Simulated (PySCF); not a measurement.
## Run report: NH3, geometry relaxation

The run: geometry relaxation of NH3. Method and program: PBE0-D3(BJ)/def2-SVP geometry optimisation, gas phase (PySCF 2.14.0).

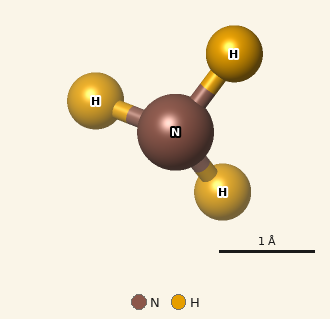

Fig. 1: The starting structure (ball-and-stick view, seen at a tilt).

## Input file
```
{"job": {"xc": "PBE0", "basis": "def2-SVP", "d3": "d3bj", "grid": 1, "shake": 0.01, "kind": "geom"}, "charge": 0, "multiplicity": 1}
N      0.025980    -0.022860     0.273520
H      0.918820    -0.200590    -0.108960
H     -0.650550    -0.702860    -0.095120
H     -0.256250     0.900940    -0.102450
```

The first line tells a small driver script what to run in PySCF; the rest is the geometry in Å.

Machine: 1 CPU thread, shared host.

Launch command:
```bash
OMP_NUM_THREADS=1 python <driver script> task.json out
```

## Log
```
step   0  E = -56.43980887  max force = 0.036037
step   1  E = -56.42692814  max force = 0.098287
step   2  E = -56.43960991  max force = 0.022457
step   3  E = -56.44130332  max force = 0.005143
step   4  E = -56.44134688  max force = 0.000617
step   5  E = -56.44134781  max force = 0.000060
optimisation converged
```

## Trajectory as extended XYZ (Å, eV, eV/Å), 6 frames, from step=0 to step=5
```
4
Properties=species:S:1:pos:R:3:forces:R:3 step=0 energy=-1535.80543
N     0.0260   -0.0229    0.2735   -1.8531   0.9541   0.4075
H     0.9188   -0.2006   -0.1090    1.2640  -0.5013  -0.6909
H    -0.6505   -0.7029   -0.0951    0.4609   0.2508   0.0124
H    -0.2562    0.9009   -0.1024    0.1282  -0.7036   0.2710
4
Properties=species:S:1:pos:R:3:forces:R:3 step=1 energy=-1535.45492
N    -0.2995   -0.0133   -0.0659   -1.8054  -1.8383  -4.4108
H     0.3195   -0.0733   -0.8984   -0.5405  -0.5415   0.6350
H     0.0510    0.7394    0.3493    1.5882   5.0541   2.3720
H    -0.0328   -0.6773    0.5821    0.7578  -2.6744   1.4037
4
Properties=species:S:1:pos:R:3:forces:R:3 step=2 energy=-1535.80001
N    -0.2977   -0.0161   -0.0780   -0.1438   0.1219  -1.0712
H     0.3168   -0.0917   -0.9015   -0.2645  -0.3467   0.3826
H     0.0504    0.8067    0.3666    0.1381   1.1548   0.4592
H    -0.0313   -0.7234    0.5799    0.2702  -0.9300   0.2295
4
Properties=species:S:1:pos:R:3:forces:R:3 step=3 energy=-1535.84609
N    -0.2894    0.0000   -0.0744   -0.0357  -0.1883  -0.1785
H     0.3120   -0.1177   -0.8907   -0.0345  -0.0133   0.0082
H     0.0422    0.8465    0.3734    0.0709   0.2644   0.1365
H    -0.0266   -0.7533    0.5588   -0.0006  -0.0629   0.0337
4
Properties=species:S:1:pos:R:3:forces:R:3 step=4 energy=-1535.84728
N    -0.2870   -0.0006   -0.0750   -0.0062  -0.0272  -0.0234
H     0.3112   -0.1200   -0.8923   -0.0034   0.0059  -0.0021
H     0.0412    0.8522    0.3759    0.0120   0.0318   0.0135
H    -0.0272   -0.7561    0.5585   -0.0024  -0.0105   0.0120
4
Properties=species:S:1:pos:R:3:forces:R:3 step=5 energy=-1535.84730
N    -0.2867   -0.0010   -0.0751   -0.0003  -0.0031   0.0007
H     0.3111   -0.1197   -0.8928   -0.0002  -0.0001  -0.0001
H     0.0412    0.8528    0.3759    0.0016   0.0011   0.0007
H    -0.0275   -0.7566    0.5590   -0.0010   0.0021  -0.0014
```

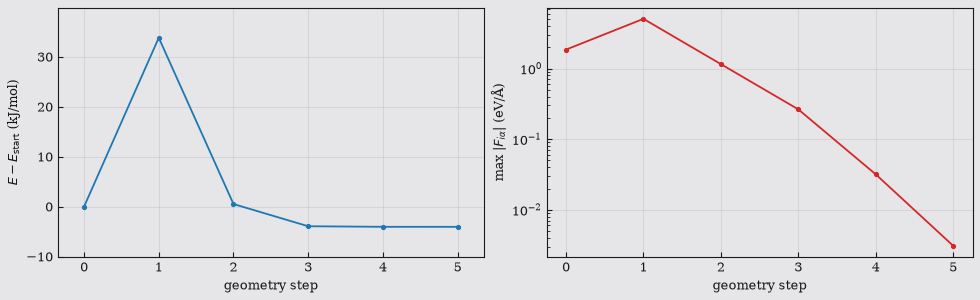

Fig. 2: Progress of the relaxation, step by step (steps are counted from 0).

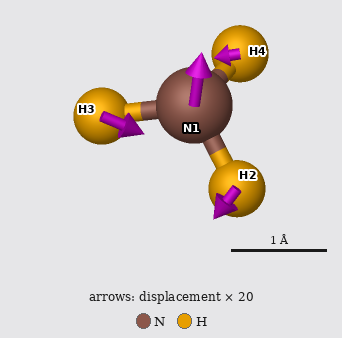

Fig. 3: The starting structure with the displacements as pink arrows, magnified 20 times (ball-and-stick view, seen at a tilt). The two geometries are laid on each other by the best rigid fit. After 5 geometry steps the energy has fallen by 4.04 kJ/mol. Largest force component: 1.9 eV/Å at the start, 0.0031 eV/Å at the end. The atom that moves furthest after the best rigid fit is N1 (0.030 Å). Largest moves by element: N 0.030 Å, H 0.025 Å. Among the contacts that change: N1–H2 0.987 → 1.020 Å, N1–H4 1.037 → 1.020 Å, N1–H3 1.028 → 1.020 Å. Among the angles that change: H2–N1–H3 109.7° → 105.3°. (Atoms are counted from 1 in the order of the input.)

## Results in brief

- outcome: converged
- total energy: −56.441348 hartree
- dipole moment: 1.79 D
- point group: C3v
- wall time: 1.5 s
- peak memory: 0.24 GiB

Hardware used: one thread of Arm Neoverse V1. The machine was shared with other jobs.
